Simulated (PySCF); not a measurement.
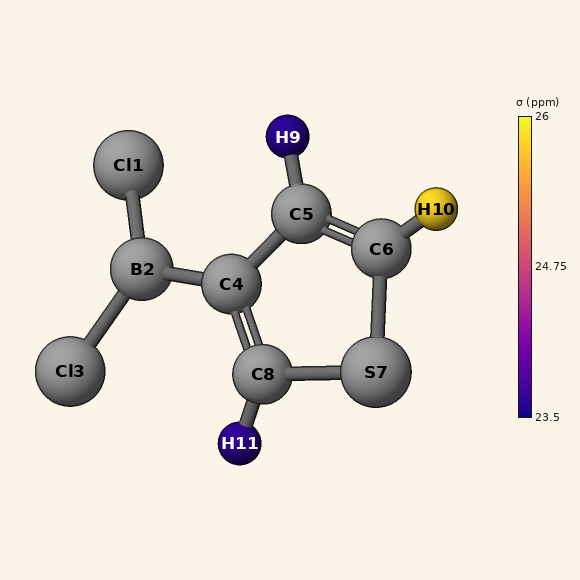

Atoms are coloured by their isotropic NMR shieldings (H only, the others grey). Geometry: a frame of a GFN2-xTB molecular-dynamics simulation, not a minimum. Method: GIAO PBE0/pcSseg-1 NMR shielding, non-relativistic, gas phase (PySCF 2.14.0).

List the isotropic NMR shieldings of the H atoms.

```csv
atom,σ (ppm)
H9,23.63
H10,25.78
H11,23.66
```

The PBE0/pcSseg-1 NMR shielding run behind this (11 atoms in its input) took 75 s (wall time) on one thread (processor not recorded).
